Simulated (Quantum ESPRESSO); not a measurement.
# 2H-WSeTe, 1 layer: a series in biaxial strain, part 2 of 8

Wanted: a table for 2H-WSeTe, 1 layer against biaxial strain, and what can be fitted to it.

Quantum ESPRESSO 7.5; plane-wave DFT, PBE, GBRV ultrasoft pseudopotentials.

So far. Step 2 (Relaxing cell and ions of the reference):  The last row is no step: it is a fresh SCF in the final cell with a new plane-wave basis, -0 meV from the row before.

### Step 3. Relaxation with pw.x, -4 %

m0.relax.in reads:

```
&control
  prefix = 'm0.relax'
  outdir = './out'
  pseudo_dir = './pseudo'
  nstep = 40
  forc_conv_thr = 0.0003
  calculation = 'relax'
  tstress = .true.
/
&system
  ibrav = 0
  nat = 3
  ntyp = 3
  ecutwfc = 50
  ecutrho = 250
  occupations = 'smearing'
  smearing = 'fd'
  degauss = 0.002
/
&electrons
  conv_thr = 1e-09
  mixing_beta = 0.4
  electron_maxstep = 120
  mixing_mode = 'plain'
/
&ions
/
ATOMIC_SPECIES
  Te  127.6000  te_pbe_v1.uspp.F.UPF
  W   183.8400  w_pbe_v1.2.uspp.F.UPF
  Se  78.9710  se_pbe_v1.uspp.F.UPF
CELL_PARAMETERS angstrom
  3.30244993824000 0.00000000000000 0.00000000000000
  -1.65122496864000 2.86000554144000 0.00000000000000
  0.00000000000000 0.00000000000000 18.85754675600000
ATOMIC_POSITIONS crystal
  Te  0.333333333300 0.666666666700 0.407024991700
  W   0.000000000000 0.000000000000 0.506884011700
  Se  0.333333333300 0.666666666700 0.592940233700
K_POINTS automatic
  12 12 1 0 0 0
```

Started as:

```console
$ OMP_NUM_THREADS=1 mpirun -n 4 pw.x -nk 4 -in m0.relax.in > m0.relax.out
```

What it wrote:

```text
[banner, memory and clock lines left out]
Program PWSCF v.7.5 starts
[citation notice left out]

[...]
Message from routine setup:
[...]
bravais-lattice index     =            0
     lattice parameter (alat)  =       6.2407  a.u.
     unit-cell volume          =    1201.9459 (a.u.)^3
     number of atoms/cell      =            3
     number of atomic types    =            3
     number of electrons       =        26.00
     number of Kohn-Sham states=           17
     kinetic-energy cutoff     =      50.0000  Ry
     charge density cutoff     =     250.0000  Ry
     scf convergence threshold =      1.0E-09
     mixing beta               =       0.4000
     number of iterations used =            8  plain     mixing
     energy convergence thresh.=      1.0E-04
     force convergence thresh. =      3.0E-04
     Exchange-correlation= SLA  PW   PBE  PBE
                           (   1   4   3   4   0   0   0)
     nstep                     =           40

[...]
PseudoPot. # 1 for Te read from file:
     ./pseudo/te_pbe_v1.uspp.F.UPF
     Pseudo is Ultrasoft + core correction, Zval =  6.0
     Generated by new atomic code, or converted to UPF format
     Using radial grid of  891 points,  5 beta functions with:
                l(1) =   0
                l(2) =   0
                l(3) =   1
                l(4) =   1
                l(5) =   2
     Q(r) pseudized with  6 coefficients,  rinner =    1.800   1.800   1.800
                                                       1.800   1.800

     PseudoPot. # 2 for W  read from file:
     ./pseudo/w_pbe_v1.2.uspp.F.UPF
     Pseudo is Ultrasoft + core correction, Zval = 14.0
     Generated by new atomic code, or converted to UPF format
     Using radial grid of  923 points,  8 beta functions with:
                l(1) =   0
                l(2) =   0
                l(3) =   0
                l(4) =   1
                l(5) =   1
                l(6) =   2
                l(7) =   2
                l(8) =   3
     Q(r) pseudized with  6 coefficients,  rinner =    1.350   1.350   1.350
                                                       1.350   1.350   1.350
                                                       1.350

     PseudoPot. # 3 for Se read from file:
     ./pseudo/se_pbe_v1.uspp.F.UPF
     Pseudo is Ultrasoft + core correction, Zval =  6.0
     Generated by new atomic code, or converted to UPF format
     Using radial grid of  877 points,  6 beta functions with:
                l(1) =   0
                l(2) =   0
                l(3) =   1
                l(4) =   1
                l(5) =   2
                l(6) =   2
     Q(r) pseudized with  8 coefficients,  rinner =    1.300   1.300   1.300
                                                       1.300   1.300

     atomic species   valence    mass     pseudopotential
     Te                6.00   127.60000     Te( 1.00)
     W                14.00   183.84000     W ( 1.00)
     Se                6.00    78.97100     Se( 1.00)

      6 Sym. Ops. (no inversion) found

[...]
number of k points=    19  Fermi-Dirac smearing, width (Ry)=  0.0020
[...]
Dense  grid:    80243 G-vectors     FFT dimensions: (  32,  32, 180)

     Smooth grid:    57203 G-vectors     FFT dimensions: (  30,  30, 162)

     Check: negative core charge=   -0.000001

     Initial potential from superposition of free atoms

     starting charge      25.8994, renormalised to      26.0000

     negative rho (up, down):  6.220E-02 0.000E+00
     Starting wfcs are   21 randomized atomic wfcs

     per-process dynamical memory:    72.1 Mb

     Self-consistent Calculation

     iteration #  1     ecut=    50.00 Ry     beta= 0.40
     Davidson diagonalization with overlap
     ethr =  1.00E-02,  avg # of iterations =  2.1

     Threshold (ethr) on eigenvalues was too large:
     Diagonalizing with lowered threshold

     Davidson diagonalization with overlap
     ethr =  7.10E-04,  avg # of iterations =  1.1

     negative rho (up, down):  6.410E-02 0.000E+00

     total energy              =    -229.21599631 Ry
     estimated scf accuracy    <       0.19778985 Ry

     iteration #  2     ecut=    50.00 Ry     beta= 0.40
[...]
negative rho (up, down):  6.426E-02 0.000E+00

[...]
total energy              =    -229.20736602 Ry
     estimated scf accuracy    <       0.69059270 Ry

     iteration #  3     ecut=    50.00 Ry     beta= 0.40
[...]
negative rho (up, down):  6.505E-02 0.000E+00

[...]
total energy              =    -229.28241244 Ry
     estimated scf accuracy    <       0.02306257 Ry

     iteration #  4     ecut=    50.00 Ry     beta= 0.40
[...]
negative rho (up, down):  6.612E-02 0.000E+00

[...]
total energy              =    -229.28512501 Ry
     estimated scf accuracy    <       0.01537816 Ry

     iteration #  5     ecut=    50.00 Ry     beta= 0.40
[...]
negative rho (up, down):  6.673E-02 0.000E+00

[...]
total energy              =    -229.28683913 Ry
     estimated scf accuracy    <       0.00051433 Ry

     iteration #  6     ecut=    50.00 Ry     beta= 0.40
[...]
negative rho (up, down):  6.687E-02 0.000E+00

[...]
total energy              =    -229.28695659 Ry
     estimated scf accuracy    <       0.00014315 Ry

[...]
iteration #  9     ecut=    50.00 Ry     beta= 0.40
[...]
negative rho (up, down):  6.675E-02 0.000E+00

[...]
total energy              =    -229.28699730 Ry
     estimated scf accuracy    <       0.00000007 Ry

     iteration # 10     ecut=    50.00 Ry     beta= 0.40
[...]
negative rho (up, down):  6.673E-02 0.000E+00

[...]
total energy              =    -229.28699735 Ry
     estimated scf accuracy    <       0.00000002 Ry

     iteration # 11     ecut=    50.00 Ry     beta= 0.40
[...]
negative rho (up, down):  6.673E-02 0.000E+00

[...]
total energy              =    -229.28699736 Ry
     estimated scf accuracy    <          1.0E-09 Ry

     iteration # 12     ecut=    50.00 Ry     beta= 0.40
[...]
negative rho (up, down):  6.673E-02 0.000E+00

[...]
End of self-consistent calculation

          k = 0.0000 0.0000 0.0000 (  7047 PWs)   bands (ev):

   -72.7821 -37.1023 -36.9141 -36.9141 -13.4683 -12.0221  -5.2574  -1.6132
    -1.1198  -1.1198   0.3635   0.3635   0.5539   4.2483   4.2483   5.1598
     5.1598

          k = 0.0000 0.0962 0.0000 (  7094 PWs)   bands (ev):

   -72.7814 -37.0993 -36.9295 -36.9177 -13.3630 -11.9397  -5.1184  -1.8008
    -1.2714  -1.0512   0.1350   0.2231   0.6218   3.9046   4.2918   4.4562
     5.0490

[...]
the Fermi energy is     1.7266 ev

!    total energy              =    -229.28699736 Ry
     estimated scf accuracy    <          6.1E-10 Ry
     smearing contrib. (-TS)   =      -0.00000000 Ry
     internal energy E=F+TS    =    -229.28699736 Ry

     The total energy is F=E-TS. E is the sum of the following terms:
     one-electron contribution =    -896.58133880 Ry
     hartree contribution      =     449.55801941 Ry
     xc contribution           =     -85.62310687 Ry
     ewald contribution        =     303.35942889 Ry

     convergence has been achieved in  12 iterations

     negative rho (up, down):  6.673E-02 0.000E+00

     Forces acting on atoms (cartesian axes, Ry/au):

     atom    1 type  1   force =     0.00000000    0.00000000   -0.03806311
     atom    2 type  2   force =     0.00000000    0.00000000    0.00212300
     atom    3 type  3   force =     0.00000000    0.00000000    0.03594011

     Total force =     0.052393     Total SCF correction =     0.000081

     Computing stress (Cartesian axis) and pressure

     negative rho (up, down):  6.673E-02 0.000E+00
          total   stress  (Ry/bohr**3)                   (kbar)     P=       38.55
   0.00029300  -0.00000000   0.00000000           43.10       -0.00        0.00
  -0.00000000   0.00029300   0.00000000           -0.00       43.10        0.00
   0.00000000  -0.00000000   0.00020025            0.00       -0.00       29.46

     BFGS Geometry Optimization
     Energy error            =      2.7E-03 Ry
     Gradient error          =      3.8E-02 Ry/Bohr

     number of scf cycles    =   1
     number of bfgs steps    =   0

     energy             new  =    -229.2869973610 Ry

     new trust radius        =       0.0380631058 bohr
     new conv_thr            =       0.0000000010 Ry

ATOMIC_POSITIONS (crystal)
Te               0.3333333333        0.6666666667        0.4059568714
W                0.0000000000        0.0000000000        0.5069435869
Se               0.3333333333        0.6666666667        0.5939487788

[...]
NEW-OLD atomic charge density approx. for the potential

     Check: negative core charge=   -0.000001

     negative rho (up, down):  6.675E-02 0.000E+00

     per-process dynamical memory:   113.4 Mb

[...]
!    total energy              =    -229.28924315 Ry
[...]
Total force =     0.033503     Total SCF correction =     0.000010
[...]
number of bfgs steps    =   1
[...]
energy             new  =    -229.2892431457 Ry
[...]
new trust radius        =       0.0418694164 bohr
[...]
!    total energy              =    -229.29060211 Ry
[...]
Total force =     0.013854     Total SCF correction =     0.000031
[...]
number of bfgs steps    =   2
[...]
energy             new  =    -229.2906021057 Ry
[...]
new trust radius        =       0.0296996372 bohr
[...]
!    total energy              =    -229.29089561 Ry
[...]
Total force =     0.000729     Total SCF correction =     0.000021
[...]
number of bfgs steps    =   3
[...]
energy             new  =    -229.2908956119 Ry
[...]
new trust radius        =       0.0016397491 bohr
[...]
Self-consistent Calculation

     iteration #  1     ecut=    50.00 Ry     beta= 0.40
     Davidson diagonalization with overlap
     ethr =  1.00E-06,  avg # of iterations =  2.0

     Threshold (ethr) on eigenvalues was too large:
     Diagonalizing with lowered threshold

     Davidson diagonalization with overlap
     ethr =  9.94E-10,  avg # of iterations =  5.0

     negative rho (up, down):  6.669E-02 0.000E+00

     total energy              =    -229.29089623 Ry
     estimated scf accuracy    <       0.00000044 Ry

[...]
iteration #  8     ecut=    50.00 Ry     beta= 0.40
[...]
negative rho (up, down):  6.669E-02 0.000E+00

[...]
End of self-consistent calculation

          k = 0.0000 0.0000 0.0000 (  7047 PWs)   bands (ev):

   -72.7931 -37.0901 -36.8885 -36.8885 -13.2686 -11.9670  -5.1377  -1.6990
    -0.8159  -0.8159   0.4550   0.6050   0.6050   4.2163   4.2163   5.1220
     5.1229

          k = 0.0000 0.0962 0.0000 (  7094 PWs)   bands (ev):

   -72.7924 -37.0874 -36.9034 -36.8920 -13.1665 -11.8797  -4.9969  -1.7983
    -1.0356  -0.7517   0.2673   0.4700   0.6149   3.8524   4.2402   4.4156
     5.0196

[...]
the Fermi energy is     1.7099 ev

!    total energy              =    -229.29089640 Ry
     estimated scf accuracy    <          1.5E-12 Ry
     smearing contrib. (-TS)   =      -0.00000000 Ry
     internal energy E=F+TS    =    -229.29089640 Ry

     The total energy is F=E-TS. E is the sum of the following terms:
     one-electron contribution =    -883.04170378 Ry
     hartree contribution      =     442.82373436 Ry
     xc contribution           =     -85.53051605 Ry
     ewald contribution        =     296.45758908 Ry

     convergence has been achieved in   8 iterations

     negative rho (up, down):  6.669E-02 0.000E+00

     Forces acting on atoms (cartesian axes, Ry/au):

     atom    1 type  1   force =     0.00000000    0.00000000   -0.00003556
     atom    2 type  2   force =     0.00000000    0.00000000    0.00004894
     atom    3 type  3   force =     0.00000000   -0.00000000   -0.00001338

     Total force =     0.000062     Total SCF correction =     0.000003

     Computing stress (Cartesian axis) and pressure

     negative rho (up, down):  6.669E-02 0.000E+00
          total   stress  (Ry/bohr**3)                   (kbar)     P=       20.35
   0.00020950  -0.00000000   0.00000000           30.82       -0.00        0.00
  -0.00000000   0.00020950   0.00000000           -0.00       30.82        0.00
   0.00000000   0.00000000  -0.00000399            0.00        0.00       -0.59

     Energy error            =      7.8E-07 Ry
     Gradient error          =      4.9E-05 Ry/Bohr

     bfgs converged in   5 scf cycles and   4 bfgs steps
     (criteria: energy <  1.0E-04 Ry, force <  3.0E-04 Ry/Bohr)

     End of BFGS Geometry Optimization

     Final energy             =    -229.2908963959 Ry

     File ./out/m0.relax.bfgs deleted, as requested
Begin final coordinates

ATOMIC_POSITIONS (crystal)
Te               0.3333333333        0.6666666667        0.4039024987
W               -0.0000000000       -0.0000000000        0.5070761853
Se               0.3333333333        0.6666666667        0.5958705531
End final coordinates

[...]
```

Run time: 79 s. Hardware: 4 MPI ranks of Arm Neoverse V2, shared host; peak memory 0.98 GiB; 5.3 min of CPU time.

Relaxation path:

```csv
step,energy less that of the first step (eV),largest force (eV/Å)
1,0.0000,0.9786
2,-0.0306,0.6259
3,-0.0490,0.2615
4,-0.0530,0.0152
5,-0.0530,0.0013
```

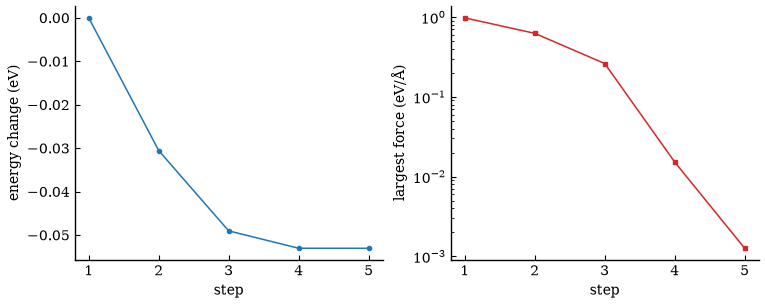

Energy and largest force along the relaxation.

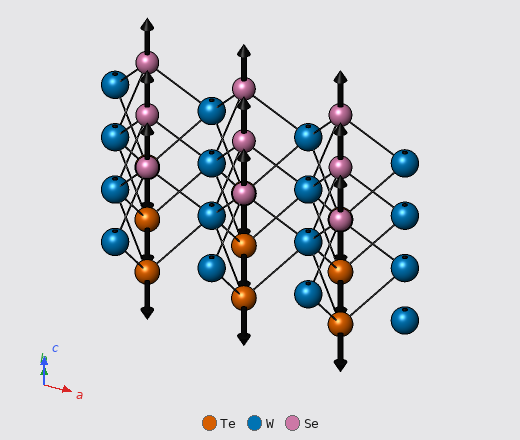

Displacements in the relaxation, exaggerated; the longest in the cell stands for 0.06 Å. Bonds to atoms that aren't drawn are left out. 3×3×1 cells are drawn. Some periodic images of atoms are drawn too.

The atoms that moved most (Å):

```csv
atom,dx,dy,dz,length
Te1,0.000,0.000,-0.059,0.059
Se3,0.000,0.000,0.055,0.055
```

Final coordinates:

```xyz
3
Lattice="3.3024 0.0000 0.0000 -1.6512 2.8600 0.0000 0.0000 0.0000 18.8575" Properties=species:S:1:pos:R:3
Te    0.0000    1.9067    7.6166
W     0.0000    0.0000    9.5622
Se    0.0000    1.9067   11.2367
```

The relaxation lowers the energy by 18 meV an atom.

Read from the output:

- free energy: -3119.6616 eV
- Fermi energy: 1.710 eV

(Continued in part 3 of 8.)

[Logs are printed without paths, hosts, clocks, repeated set-up lines and the standing remarks that a program may print on its own settings, such as how far it seeks lower states.]

[Hosts, paths, dates, database ids (printed as entryN), source tags and the programs' standing remarks are cut or masked in the printed files.]

[Maps of the electrostatic potential energy from the unnamed code leave out the sawtooth potential of an applied field or a dipole correction, so their vacuum need not be flat; planar profiles and work functions include it.]
